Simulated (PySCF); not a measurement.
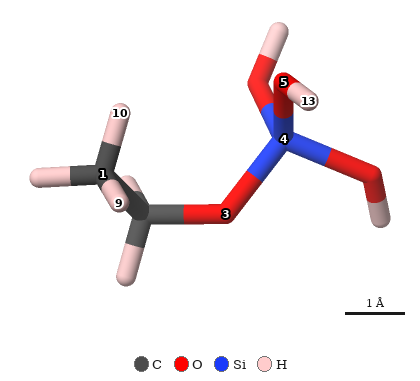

*The input geometry (stick view, seen at a tilt; atoms are numbered from 1 in the order of the input).*

Bond lengths as drawn: C–C 1.52 Å, C–H 1.09 Å, C–O 1.41 Å, H–O 0.95 Å and O–Si 1.62 to 1.63 Å.

**C$_{2}$H$_{8}$O$_{4}$Si: NMR shielding calculation**

System: C$_{2}$H$_{8}$O$_{4}$Si.
Method: GIAO HF/pcseg-1 NMR shielding, non-relativistic, gas phase (PySCF 2.14.0).

Some settings of this run were made unusual or wrong on purpose. The geometry comes from this level: GFN2-xTB. Figures and captions count atoms from 1; the log counts them from 0 in places.

**The program's output**
```
final grid: 122152 points
cycle   1  E = -668.7049302197  dE =  1.172e+00  |g| = 8.246e-01  |ddm| = 3.699e+00
cycle   2  E = -668.8187420270  dE = -1.138e-01  |g| = 4.137e-01  |ddm| = 7.983e-01
cycle   3  E = -668.8399965741  dE = -2.125e-02  |g| = 2.558e-01  |ddm| = 4.142e-01
cycle   4  E = -668.8470663268  dE = -7.070e-03  |g| = 1.577e-01  |ddm| = 2.397e-01
cycle   5  E = -668.8497251912  dE = -2.659e-03  |g| = 9.880e-02  |ddm| = 1.512e-01
cycle   6  E = -668.8507472234  dE = -1.022e-03  |g| = 6.184e-02  |ddm| = 9.348e-02
cycle   7  E = -668.8511467117  dE = -3.995e-04  |g| = 3.898e-02  |ddm| = 5.920e-02
cycle   8  E = -668.8513037912  dE = -1.571e-04  |g| = 2.464e-02  |ddm| = 3.728e-02
cycle   9  E = -668.8513662260  dE = -6.243e-05  |g| = 1.567e-02  |ddm| = 2.376e-02
cycle  10  E = -668.8513912501  dE = -2.502e-05  |g| = 1.002e-02  |ddm| = 1.517e-02
cycle  11  E = -668.8514014035  dE = -1.015e-05  |g| = 6.461e-03  |ddm| = 9.774e-03
cycle  12  E = -668.8514055737  dE = -4.170e-06  |g| = 4.195e-03  |ddm| = 6.334e-03
cycle  13  E = -668.8514073128  dE = -1.739e-06  |g| = 2.748e-03  |ddm| = 4.144e-03
cycle  14  E = -668.8514080496  dE = -7.368e-07  |g| = 1.816e-03  |ddm| = 2.732e-03
cycle  15  E = -668.8514083674  dE = -3.178e-07  |g| = 1.212e-03  |ddm| = 1.818e-03
cycle  16  E = -668.8514085069  dE = -1.395e-07  |g| = 8.153e-04  |ddm| = 1.220e-03
cycle  17  E = -668.8514085693  dE = -6.239e-08  |g| = 5.533e-04  |ddm| = 8.257e-04
cycle  18  E = -668.8514085977  dE = -2.839e-08  |g| = 3.784e-04  |ddm| = 5.630e-04
cycle  19  E = -668.8514086108  dE = -1.314e-08  |g| = 2.605e-04  |ddm| = 3.866e-04
cycle  20  E = -668.8514086170  dE = -6.166e-09  |g| = 1.804e-04  |ddm| = 2.671e-04
cycle  21  E = -668.8514086199  dE = -2.935e-09  |g| = 1.255e-04  |ddm| = 1.854e-04
cycle  22  E = -668.8514086213  dE = -1.410e-09  |g| = 8.773e-05  |ddm| = 1.293e-04
cycle  23  E = -668.8514086220  dE = -6.883e-10  |g| = 6.150e-05  |ddm| = 9.049e-05
cycle  24  E = -668.8514086224  dE = -3.336e-10  |g| = 4.323e-05  |ddm| = 6.350e-05
cycle  25  E = -668.8514086225  dE = -1.653e-10  |g| = 3.045e-05  |ddm| = 4.467e-05
converged SCF energy = -668.8514086225

GIAO shielding tensors (ppm)
atom      isotropic    diamagn.    paramagn.     s11        s22        s33       span
  0 C      180.986     247.786     -66.800    163.408    180.542    199.008     35.600
  1 C      143.602     237.315     -93.713    113.122    131.512    186.172     73.051
  2 O      309.085     400.255     -91.169    278.086    319.771    329.399     51.313
  3 Si     453.430     877.682    -424.252    444.157    453.135    462.997     18.840
  4 O      305.810     390.018     -84.208    280.964    291.909    344.556     63.591
  5 O      312.086     390.069     -77.983    284.243    305.078    346.937     62.693
  6 O      304.318     387.316     -82.998    278.022    289.647    345.286     67.263
  7 H       31.360      29.293       2.067     27.095     27.802     39.182     12.088
  8 H       30.842      30.751       0.092     27.233     28.971     36.323      9.091
  9 H       30.654      31.683      -1.029     25.897     31.569     34.496      8.599
 10 H       28.517      29.486      -0.968     22.927     27.642     34.983     12.056
 11 H       28.430      30.195      -1.765     23.426     28.176     33.690     10.264
 12 H       30.248      32.135      -1.887     22.228     23.432     45.084     22.855
 13 H       30.120      31.103      -0.983     21.532     23.450     45.378     23.846
 14 H       30.239      31.764      -1.525     21.552     24.320     44.845     23.293
```

This output came from the following input.

**The input**
```
{"job": {"kind": "nmr", "xc": "HF", "basis": "pcseg-1", "pop": true, "scf": {"diis": false, "max_cycle": 52}}, "charge": 0, "multiplicity": 1}
C      1.816466    -0.724371     0.551106
C      1.338687    -0.080005    -0.741215
O      0.258862     0.795538    -0.536552
Si    -1.238850     0.419570    -0.047590
O     -1.421850     0.020737     1.519921
O     -1.728367    -0.871364    -0.905902
O     -2.112995     1.771913    -0.275760
H      2.672884    -1.362962     0.352968
H      2.101088     0.041995     1.267445
H      1.014475    -1.319305     0.978778
H      2.137007     0.523369    -1.185790
H      1.039329    -0.855917    -1.453455
H     -1.376253     0.715581     2.170440
H     -2.518028    -1.331277    -0.635113
H     -1.986869     2.264488    -1.081194
```

The first line tells a small driver script what to run in PySCF; the rest is the geometry in Å.

Run as:
```bash
OMP_NUM_THREADS=1 python <driver script> task.json out
```

**What the run reported**

```csv
quantity,value
outcome,converged
total energy,−668.851409 hartree
HOMO,−12.31 eV
LUMO,3.87 eV
dipole moment,0.50 D
"isotropic shielding, C",143.6 to 181.0 ppm
"isotropic shielding, O",304.3 to 312.1 ppm
"isotropic shielding, Si",453.4 ppm
"isotropic shielding, H",28.4 to 31.4 ppm
hardware,"1 CPU thread, shared host"
wall time,22 s
peak memory,0.68 GiB
```

**Diagnosis**

Some settings of this run were drawn to be unusual or wrong. It converged; results that depend on the unusual settings are not reference values.

Hardware: one thread of Arm Neoverse N1. The machine was shared with other jobs.
